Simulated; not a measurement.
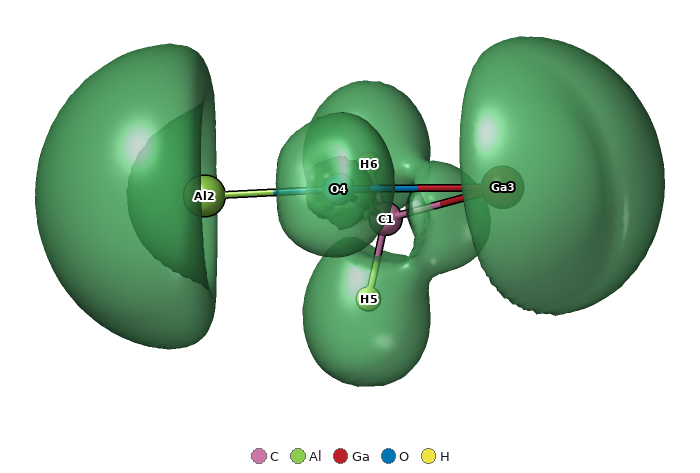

*CH2AlGaO. Isosurface of the electron localisation function at 0.75 (green), seen from one side. Core shells and regions of very low density are left out.*

Geometry: PBE0-D3(BJ)/def2-SVP.

Level of theory: isolated molecule in a Gaussian basis; Kohn-Sham density functional theory, functional PBE0.

Input

```
crystal:
  periodic: [false, false, false]
  atoms:
    - symbol: C
      position_ang: [-0.895067, 0.203251, 0.173569]
    - symbol: Al
      position_ang: [1.341274, -1.024628, -0.205672]
    - symbol: Ga
      position_ang: [-1.393302, 0.399929, 2.192299]
    - symbol: O
      position_ang: [0.173400, -0.422977, 0.987311]
    - symbol: H
      position_ang: [-0.539728, 1.077138, -0.396850]
    - symbol: H
      position_ang: [-1.429268, -0.523334, -0.460487]
basis:
  gaussian:
    orbitals: def2-TZVPD
hamiltonian:
  xc: {name: PBE0}
output: {forces: true, orbitals: {seedname: orbitals}}
```

Command:

```sh
dft run input.yaml --threads 2 --pin off --max-ram 4350MiB --events-out events.jsonl --progress --plain --runs-dir runs
```

Where are the electrons localised?

At this value the surface marks out one region on O in which the atom's valence shell and bonds are merged, one lobe on Al, pointing away from the bonds (lone pairs), one lobe on Ga, pointing away from the bonds (lone pairs) and one joined region spread over several atoms (C, H), in which their bonds and any lone pairs are merged. Profiles from the grid: C–O (1.48 Å): the ELF peaks at about 0.85 between the atoms; a polar covalent bond. Al–O (1.77 Å): the ELF peaks at about 0.90 in the valence shell of O, 0.6 Å from its nucleus, and is about 0.50 at the midpoint.

Timing: the run behind this (6 atoms in its input) took 6.6 s (wall time) on 2 threads of Arm Neoverse V1. The host was shared with other jobs. The program was a development build.
